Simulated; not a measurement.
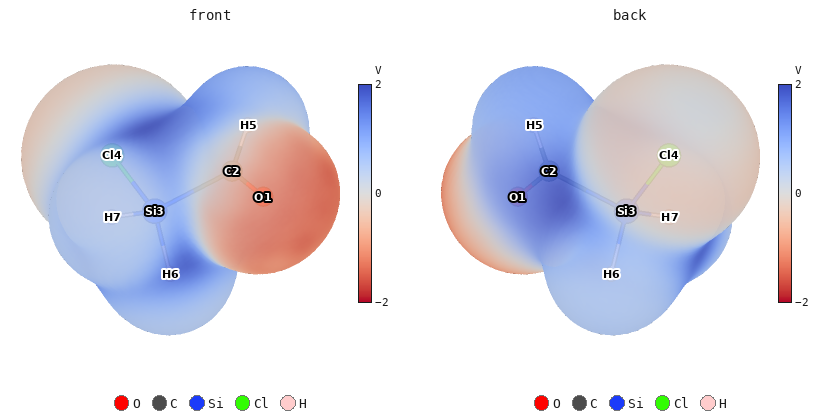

Figure. CH$_{3}$ClOSi. The molecular electrostatic potential painted on the density surface at 0.002 e/bohr³, seen from the front and from behind; the colour scale runs from red (negative) to blue (positive).

Level of theory: RKS BHLYP/def2-SVP.

```json
{"atom": "O", "x (Å)": "0.3616", "y (Å)": "-1.6347", "z (Å)": "1.2205"}
{"atom": "C", "x (Å)": "0.0287", "y (Å)": "-1.1628", "z (Å)": "0.1727"}
{"atom": "Si", "x (Å)": "0.0324", "y (Å)": "0.7475", "z (Å)": "-0.0141"}
{"atom": "Cl", "x (Å)": "-0.5847", "y (Å)": "1.2359", "z (Å)": "-1.9247"}
{"atom": "H", "x (Å)": "-0.2772", "y (Å)": "-1.8181", "z (Å)": "-0.6750"}
{"atom": "H", "x (Å)": "-0.9023", "y (Å)": "1.3207", "z (Å)": "0.9706"}
{"atom": "H", "x (Å)": "1.4028", "y (Å)": "1.2436", "z (Å)": "0.2043"}
```

Which sites attract a positive test charge, and which a negative one?

A positive charge is drawn to the negative regions and a negative charge to the positive ones. The most negative region (about −1.4 V, or −32 kcal/mol for a unit charge) lies over O1, the most positive (about +1.8 V, or +42 kcal/mol for a unit charge) over Si3. O1 is a likely acceptor of a hydrogen bond.

Timing: the BHLYP/def2-SVP relaxation behind this (7 atoms in its input) took 20 s of wall time on one thread of Arm Neoverse V2, with a peak memory of 0.15 GiB. Launch command: `dft run input.yaml --threads 1 --pin off --max-ram 2048MiB --backend cpu --events-out ev --progress --plain --runs-dir out`. The host was shared, and the program was a development build.
